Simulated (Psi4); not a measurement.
**Energy and gradient calculation, with input and output: GeH₃O (charge +1)**

- system: GeH₃O, charge +1
- method: HF/def2-TZVP, RHF (Psi4 1.11)

The geometry is that of the parent species in another charge or spin state. The geometry comes from this level: PBE0-D4/def2-TZVP.

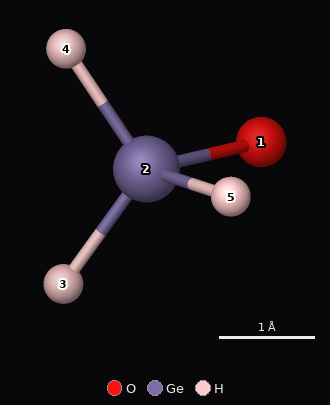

**Figure 1.** The input geometry (ball-and-stick view, seen at a tilt; atoms are numbered from 1 in the order of the input). Sticks mark near contacts. Bond lengths as drawn: Ge–H 1.54 Å and Ge–O 1.79 Å.

Key numbers

| quantity | value |
| --- | --- |
| outcome | converged |
| total energy | −2151.483936 hartree |
| basis functions | 97 |
| largest force | 4.461 eV/Å |
| HOMO | −19.33 eV |
| LUMO | −10.19 eV |
| hardware | 1 thread of Intel Xeon (Granite Rapids), 64 GiB of memory available, shared host |
| wall time | 7.5 s |
| peak memory | 0.39 GiB |

Input file (calc.inp)
```
memory 2200 MB

molecule {
  1 1
  O
  Ge 1 1.794514
  H 2 1.536205 1 109.65341
  H 2 1.536228 3 111.52875 1 121.65505
  H 2 1.537207 3 111.61489 4 125.60154
  units angstrom
  symmetry c1
  no_reorient
  no_com
}

set reference rhf
set puream true
set e_convergence 1e-09
set d_convergence 1e-08
set scf_type pk

gradient("hf/def2-TZVP")
```

Launched with:
```bash
psi4 calc.inp calc.out -n 1
```

The program's output
```
Psi4 1.11 release

gradient() will perform analytic gradient computation.

   => Loading Basis Set <=

    Name: DEF2-TZVP
    Role: ORBITAL
    Keyword: BASIS

         ---------------------------------------------------------
                                   SCF
                              RHF Reference
                        1 Threads,   2098 MiB Core
         ---------------------------------------------------------

  ==> Geometry <==

    Molecular point group: c1
    Full point group: C1

    Geometry (in Angstrom), charge = 1, multiplicity = 1:

       Center              X                  Y                   Z               Mass
    ------------   -----------------  -----------------  -----------------  -----------------
         O           -0.001101204129    -0.000602058127    -1.500460382496    15.994914619570
         GE          -0.001101204129    -0.000602058127     0.294053617504    73.921177761000
         H           -0.001101204129    -1.447314425282     0.810724817346     1.007825032230
         H           -1.217542265175     0.782540743685     0.810730465210     1.007825032230
         H            1.316890654082     0.718488078883     0.623920556426     1.007825032230

  Running in c1 symmetry.

  Rotational constants: A =      2.59764  B =      0.35596  C =      0.35586 [cm^-1]
  Rotational constants: A =  77875.28514  B =  10671.27394  C =  10668.37310 [MHz]
  Nuclear repulsion =  113.909896385296889

  Charge       = 1
  Multiplicity = 1
  Electrons    = 42
  Nalpha       = 21
  Nbeta        = 21

  ==> Algorithm <==

  SCF Algorithm Type is PK.
  DIIS enabled.
  MOM disabled.
  Fractional occupation disabled.
  Guess Type is SAD.
  Energy threshold   = 1.00e-09
  Density threshold  = 1.00e-08
  Integral threshold = 1.00e-12

  ==> Primary Basis <==

  Basis Set: DEF2-TZVP
    Blend: DEF2-TZVP
    Number of shells: 39
    Number of basis functions: 97
    Number of Cartesian functions: 109
    Spherical Harmonics?: true
    Max angular momentum: 3

  ==> Integral Setup <==

  Using in-core PK algorithm.
   Calculation information:
      Number of atoms:                   5
      Number of AO shells:              39
      Number of primitives:             76
      Number of atomic orbitals:       109
      Number of basis functions:        97

      Integral cutoff                 1.00e-12
      Number of threads:                 1

  Performing in-core PK
  Using 22595762 doubles for integral storage.
  We computed 292312 shell quartets total.
  Whereas there are 304590 unique shell quartets.

  ==> DiskJK: Disk-Based J/K Matrices <==

    J tasked:                  Yes
    K tasked:                  Yes
    wK tasked:                  No
    Memory [MiB]:             1573
    Schwarz Cutoff:          1E-12

  Minimum eigenvalue in the overlap matrix is 5.5870525553E-03.
  Reciprocal condition number of the overlap matrix is 1.1728691971E-03.
    Using symmetric orthogonalization.

  ==> Pre-Iterations <==

  SCF Guess: Superposition of Atomic Densities via on-the-fly atomic UHF (no occupation information).

   -------------------------
    Irrep   Nso     Nmo
   -------------------------
     A         97      97
   -------------------------
    Total      97      97
   -------------------------

  ==> Iterations <==

                        Total Energy        Delta E     RMS |[F,P]|

   @RHF iter SAD: -2147.45842795446470   -2.14746e+03   0.00000e+00
   @RHF iter   1: -2150.24842001919887   -2.78999e+00   2.80068e-02 DIIS/ADIIS
   @RHF iter   2: -2150.53776130565939   -2.89341e-01   2.61557e-02 DIIS/ADIIS
   @RHF iter   3: -2151.45188380025411   -9.14122e-01   2.32437e-03 DIIS/ADIIS
   @RHF iter   4: -2151.47243888515914   -2.05551e-02   1.04795e-03 DIIS/ADIIS
   @RHF iter   5: -2151.48079298884204   -8.35410e-03   3.90571e-04 DIIS/ADIIS
   @RHF iter   6: -2151.48358113545282   -2.78815e-03   1.25522e-04 DIIS/ADIIS
   @RHF iter   7: -2151.48392673670833   -3.45601e-04   1.39036e-05 DIIS
   @RHF iter   8: -2151.48393127008057   -4.53337e-06   6.97599e-06 DIIS
   @RHF iter   9: -2151.48393250899289   -1.23891e-06   4.94049e-06 DIIS
   @RHF iter  10: -2151.48393377269576   -1.26370e-06   3.94478e-06 DIIS
   @RHF iter  11: -2151.48393577374418   -2.00105e-06   1.46659e-06 DIIS
   @RHF iter  12: -2151.48393603802606   -2.64282e-07   2.49802e-07 DIIS
   @RHF iter  13: -2151.48393604181729   -3.79123e-09   4.45545e-08 DIIS
   @RHF iter  14: -2151.48393604184866   -3.13776e-11   1.39722e-08 DIIS
   @RHF iter  15: -2151.48393604185276   -4.09273e-12   1.07492e-08 DIIS
   @RHF iter  16: -2151.48393604185821   -5.45697e-12   1.05567e-08 DIIS
   @RHF iter  17: -2151.48393604185821    0.00000e+00   1.04924e-08 DIIS
   @RHF iter  18: -2151.48393604188641   -2.81943e-11   1.01990e-08 DIIS
   @RHF iter  19: -2151.48393604202874   -1.42336e-10   8.20517e-09 DIIS
  Energy and wave function converged.

  ==> Post-Iterations <==

    Orbital Energies [Eh]
    ---------------------

    Doubly Occupied:

       1A   -405.517411     2A    -52.425638     3A    -46.514149
       4A    -46.512688     5A    -46.512222     6A    -21.070958
       7A     -7.471098     8A     -5.450173     9A     -5.445226
      10A     -5.443536    11A     -1.934192    12A     -1.920849
      13A     -1.920468    14A     -1.914582    15A     -1.914382
      16A     -1.651326    17A     -1.044403    18A     -0.951842
      19A     -0.884517    20A     -0.739937    21A     -0.710372

    Virtual:

      22A     -0.374564    23A     -0.117036    24A     -0.049110
      25A     -0.035653    26A     -0.032733    27A      0.093763
      28A      0.096895    29A      0.100769    30A      0.115947
      31A      0.119554    32A      0.192876    33A      0.280886
      34A      0.280909    35A      0.329650    36A      0.368067
      37A      0.402660    38A      0.426591    39A      0.427331
      40A      0.437453    41A      0.446233    42A      0.670070
      43A      0.797578    44A      0.798753    45A      0.863999
      46A      0.920990    47A      0.925552    48A      0.931649
      49A      0.948178    50A      0.961372    51A      1.099005
      52A      1.110303    53A      1.140166    54A      1.265515
      55A      1.421356    56A      1.429214    57A      1.765549
      58A      1.770632    59A      1.832951    60A      1.847855
      61A      1.887802    62A      1.934304    63A      1.946629
      64A      1.986675    65A      2.024455    66A      2.354623
      67A      2.396061    68A      2.401907    69A      2.520871
      70A      2.563214    71A      2.564432    72A      2.685726
      73A      2.699426    74A      2.734472    75A      2.844890
      76A      2.851467    77A      2.947863    78A      2.981750
      79A      2.988729    80A      3.330914    81A      4.551015
      82A      4.561138    83A      4.886919    84A      5.111285
      85A      5.113095    86A      5.159362    87A      5.159653
      88A      5.235135    89A      5.289997    90A      5.302728
      91A      5.930982    92A      6.287422    93A      6.292757
      94A      6.542824    95A      6.600766    96A      6.981429
      97A     44.433433

    Final Occupation by Irrep:
              A
    DOCC [    21 ]
    NA   [    21 ]
    NB   [    21 ]

  @RHF Final Energy: -2151.48393604202874

   => Energetics <=

    Nuclear Repulsion Energy =            113.9098963852968893
    One-Electron Energy =               -3214.8877263991175823
    Two-Electron Energy =                 949.4938939717916355
    Total Energy =                      -2151.4839360420287449

Computation Completed

Properties will be evaluated at   0.000000,   0.000000,   0.000000 [a0]

Properties computed using the SCF density matrix

 Multipole Moments:

 ------------------------------------------------------------------------------------
     Multipole            Electronic (a.u.)      Nuclear  (a.u.)        Total (a.u.)
 ------------------------------------------------------------------------------------

 L = 1.  Multiply by 2.5417464519 to convert [e a0] to [Debye]
 Dipole X            :          0.0109890            0.1024213            0.1134103
 Dipole Y            :          0.0059431            0.0559965            0.0619396
 Dipole Z            :          0.4377900           -0.6587424           -0.2209523
 Magnitude           :                                                    0.2559655

 ------------------------------------------------------------------------------------

	total time  =          2 seconds =       0.03 minutes

         ------------------------------------------------------------
                                   SCF GRAD
         ------------------------------------------------------------

  ==> Geometry <==

    Molecular point group: c1
    Full point group: C1

    Geometry (in Angstrom), charge = 1, multiplicity = 1:

       Center              X                  Y                   Z               Mass
    ------------   -----------------  -----------------  -----------------  -----------------
         O           -0.001101204129    -0.000602058127    -1.500460382496    15.994914619570
         GE          -0.001101204129    -0.000602058127     0.294053617504    73.921177761000
         H           -0.001101204129    -1.447314425282     0.810724817346     1.007825032230
         H           -1.217542265175     0.782540743685     0.810730465210     1.007825032230
         H            1.316890654082     0.718488078883     0.623920556426     1.007825032230

  Nuclear repulsion =  113.909896385296889

  ==> Basis Set <==

  Basis Set: DEF2-TZVP
    Blend: DEF2-TZVP
    Number of shells: 39
    Number of basis functions: 97
    Number of Cartesian functions: 109
    Spherical Harmonics?: true
    Max angular momentum: 3

  ==> DirectJKGrad: Integral-Direct SCF Gradients <==

    Gradient:                    1
    J tasked:                  Yes
    K tasked:                  Yes
    wK tasked:                  No
    Integrals threads:           1
    Schwarz Cutoff:          1E-12

  -Total Gradient:
     Atom            X                  Y                   Z
    ------   -----------------  -----------------  -----------------
       1       -0.006599005471    -0.003603851189     0.043158068589
       2        0.017917825895     0.009775429802    -0.084316972946
       3       -0.002989962707    -0.001858170291     0.012272831576
       4       -0.003182063018    -0.001506396034     0.012277415488
       5       -0.005146794698    -0.002807012289     0.016608657300

	total time  =          4 seconds =       0.07 minutes

    Psi4 run time: 0:00:06.51
```

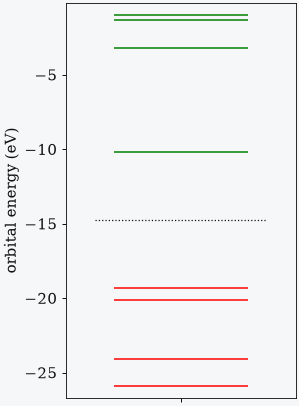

**Figure 2.** Orbital energies near the frontier; the dotted line parts filled from empty levels, and levels within 0.02 eV of each other stand side by side. Highest filled −19.33 eV, lowest empty −10.19 eV, 9.14 eV apart.
